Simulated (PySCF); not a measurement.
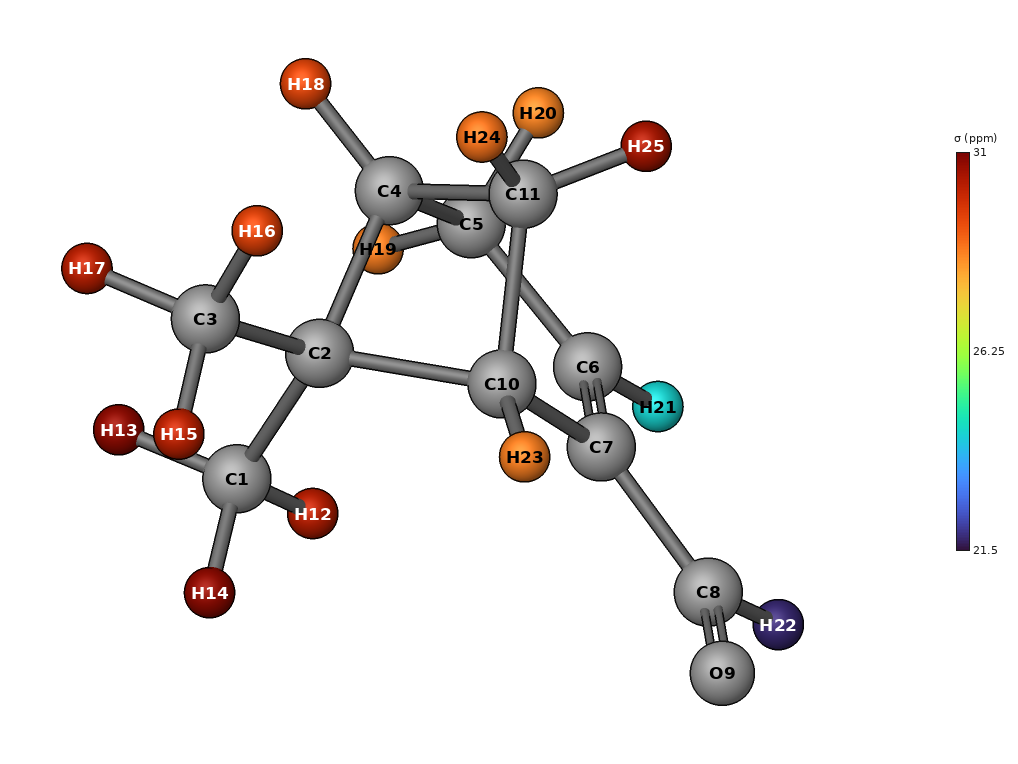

Atoms are coloured by their isotropic NMR shieldings (H only, the others grey). The geometry was computed by an optimisation with PBE0-D3(BJ)/def2-SVP. No frequency run is at hand to confirm it as a minimum. Properties computed with GIAO PBE0/pcSseg-1 NMR shielding, non-relativistic, IEF-PCM chloroform (PySCF 2.14.0).

Give the isotropic NMR shieldings of the H atoms atom by atom.

| atom | σ (ppm) |
| --- | --- |
| H12 | 30.19 |
| H13 | 30.71 |
| H14 | 30.74 |
| H15 | 30.11 |
| H16 | 29.45 |
| H17 | 30.16 |
| H18 | 29.37 |
| H19 | 28.60 |
| H20 | 28.52 |
| H21 | 24.31 |
| H22 | 21.81 |
| H23 | 28.60 |
| H24 | 28.75 |
| H25 | 30.40 |

The PBE0/pcSseg-1 NMR shielding run behind this (25 atoms in its input) took 73 s of wall time on one thread of Intel Xeon Platinum 8488C, with a peak memory of 1.7 GiB. The host was shared with other jobs.
